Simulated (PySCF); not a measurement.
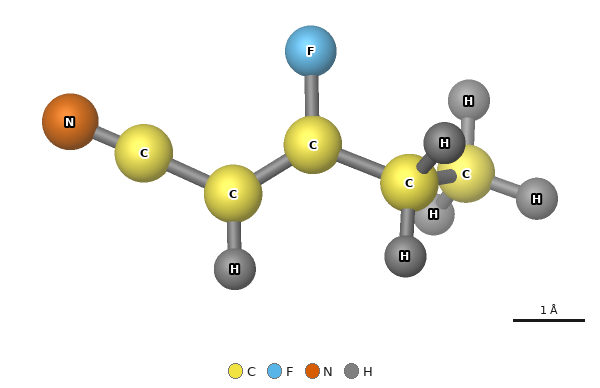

The structure (ball-and-stick view, seen at a tilt).

NMR shielding calculation, with input and output: C5H6FN

C5H6FN, computed with GIAO HF/pcSseg-1 NMR shielding, non-relativistic, gas phase (PySCF 2.14.0).

Some settings of this run were made unusual or wrong on purpose. The geometry comes from this level: GFN2-xTB.

The input:
```
{"job": {"kind": "nmr", "xc": "HF", "basis": "pcSseg-1", "pop": false, "scf": {"conv": 0.001, "max_cycle": 78}}, "charge": 0, "multiplicity": 1}
C     -1.772281     0.216632     0.681430
C     -0.908981    -0.409678    -0.418079
C      0.452195     0.196545    -0.439584
F      0.458095     1.477638    -0.843740
C      1.596760    -0.400161    -0.098341
C      2.854376     0.229210    -0.146145
N      3.890090     0.718975    -0.183255
H     -1.844318     1.292469     0.540642
H     -1.342358     0.021704     1.661202
H     -2.773313    -0.204901     0.650287
H     -0.825212    -1.485800    -0.266519
H     -1.380528    -0.224290    -1.386878
H      1.591087    -1.427856     0.231252
```

The first line tells a small driver script what to run in PySCF; the rest is the geometry in Å.

Launch command:
```bash
OMP_NUM_THREADS=1 python <driver script> task.json out
```

What the program printed:
```
final grid: 110872 points
cycle   1  E = -346.4734444321  dE =  1.529e+00  |g| = 7.665e-01  |ddm| = 3.172e+00
cycle   2  E = -346.5694413031  dE = -9.600e-02  |g| = 5.835e-01  |ddm| = 9.309e-01
cycle   3  E = -346.6375158217  dE = -6.807e-02  |g| = 9.876e-02  |ddm| = 5.064e-01
cycle   4  E = -346.6405088795  dE = -2.993e-03  |g| = 4.347e-02  |ddm| = 1.234e-01
cycle   5  E = -346.6409851783  dE = -4.763e-04  |g| = 1.016e-02  |ddm| = 5.134e-02
converged SCF energy = -346.6409851783

GIAO shielding tensors (ppm)
atom      isotropic    diamagn.    paramagn.     s11        s22        s33       span
  0 C      178.978     245.285     -66.307    167.506    178.026    191.401     23.896
  1 C      164.571     246.321     -81.751    154.647    157.438    181.627     26.980
  2 C        3.096     249.580    -246.483   -138.119     56.089     91.318    229.437
  3 F      300.131     476.064    -175.933    178.667    295.303    426.424    247.757
  4 C      111.396     256.431    -145.035     15.128    152.886    166.173    151.045
  5 C       75.412     258.276    -182.864    -45.294    -43.415    314.944    360.238
  6 N      -62.148     337.584    -399.732   -228.547   -182.587    224.691    453.238
  7 H       30.402      29.438       0.964     25.501     29.469     36.237     10.736
  8 H       30.984      29.734       1.250     26.626     29.219     37.107     10.482
  9 H       30.725      28.559       2.166     26.113     27.500     38.562     12.449
 10 H       29.966      31.116      -1.150     25.423     29.369     35.107      9.684
 11 H       29.693      29.831      -0.138     25.533     28.030     35.516      9.983
 12 H       27.577      30.362      -2.785     23.487     28.609     30.635      7.149
```

What the run reported:

- outcome: converged
- total energy: −346.640985 hartree
- HOMO: −10.46 eV
- LUMO: 2.55 eV
- dipole moment: 6.06 D
- isotropic shielding, C: 3.1 to 179.0 ppm
- isotropic shielding, F: 300.1 ppm
- isotropic shielding, N: −62.1 ppm
- isotropic shielding, H: 27.6 to 31.0 ppm
- hardware: 1 CPU thread, shared host
- wall time: 16 s
- peak memory: 0.88 GiB

What went wrong:

Some settings of this run were drawn to be unusual or wrong. It converged; results that depend on the unusual settings are not reference values.

Hardware used: one thread of Arm Neoverse N1. The machine was shared with other jobs.
